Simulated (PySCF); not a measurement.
## Electronic structure of C₄H₁₅NOSi₃ in real space

Input

```
{"job": {"kind": "nmr", "xc": "PBE0", "basis": "pcSseg-1"}, "charge": 0, "multiplicity": 1}
C     -2.829697    -0.513195    -1.063176
C     -2.239869    -0.953428     0.034587
C     -0.816144    -1.366900     0.123112
Si     0.224275     0.020160     0.949936
N     -0.249191     0.436009     2.558570
C      2.069519    -0.414473     0.945401
Si     2.848116    -0.589142    -0.773104
O     -0.036513     1.391997     0.119429
Si    -0.351428     2.244821    -1.216094
H     -3.857341    -0.191724    -1.071824
H     -2.305976    -0.464243    -2.003614
H     -2.792089    -0.988975     0.965928
H     -0.732081    -2.284403     0.706662
H     -0.428272    -1.569711    -0.874380
H     -0.173164    -0.251548     3.288752
H     -1.084716     0.984864     2.680027
H      2.598133     0.364334     1.492440
H      2.222427    -1.335992     1.505131
H      4.277903    -0.888843    -0.615673
H      2.232394    -1.705960    -1.500894
H      2.703143     0.642499    -1.550242
H      0.532733     3.406450    -1.131783
H     -1.765417     2.612032    -1.161166
H     -0.058476     1.435138    -2.400468
```

Command:

```sh
OMP_NUM_THREADS=1 python probes_run.py task.json out
```

Geometry: GFN2-xTB.

The calculation used PBE0/pcSseg-1, SCF density, gas phase, non-relativistic (PySCF 2.14.0).

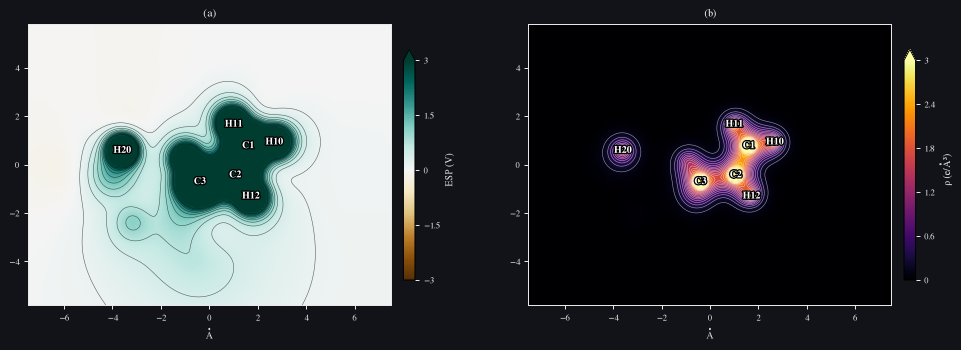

Figure 1. (a) molecular electrostatic potential; (b) total electron density on the plane of atoms C3, C2 and H12.

**What do the fields say about this system?**

The plane passes through C and H nuclei. C–C (1.32 Å): the density is about 2.3 e/Å³ at the midpoint. C–C (1.49 Å): the density is about 1.7 e/Å³ at the midpoint. C–H (1.08 Å): ρ at the midpoint is about 2 e/Å³. The potential has no marked negative region in this plane.

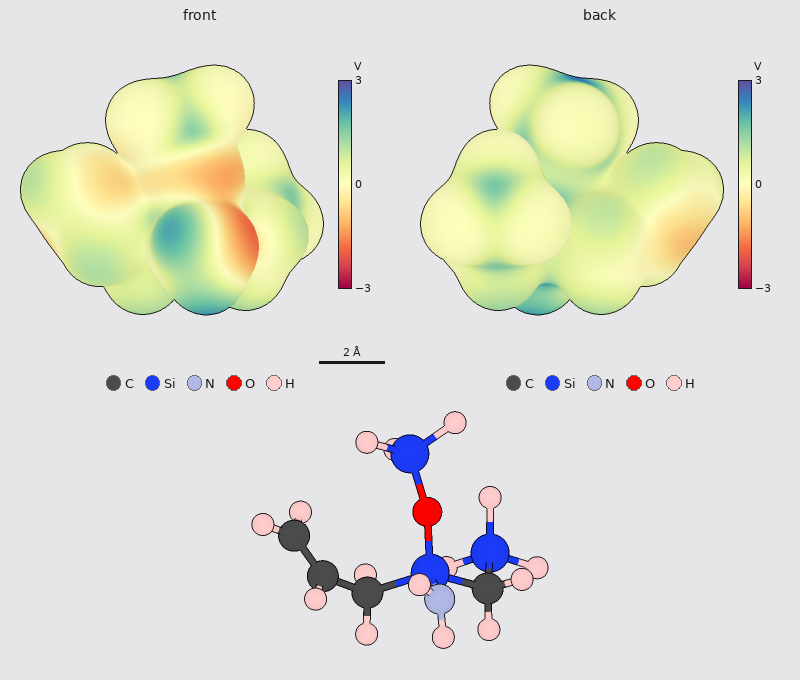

Figure 2. The electrostatic potential painted on the density surface at 0.004 e/bohr³, seen from the front and from behind; the colour scale runs from red (negative) to blue (positive). The bare structure is drawn below in the same view.

**Describe the electrostatic potential map.**

The most negative region (about −1.7 V, or −39 kcal/mol for a unit charge) lies over N5, the most positive (about +2.2 V, or +51 kcal/mol for a unit charge) over Si9 and H15. N5 is a likely acceptor of a hydrogen bond.

**How polar is the molecule by this calculation?**

Its dipole moment is 1.60 D.

The PBE0/pcSseg-1 NMR shielding run behind this (24 atoms in its input) took 3.3 min (wall time) on one thread of Intel Xeon at 2.5 GHz, with a peak memory of 1.1 GiB. The host was shared with other jobs.
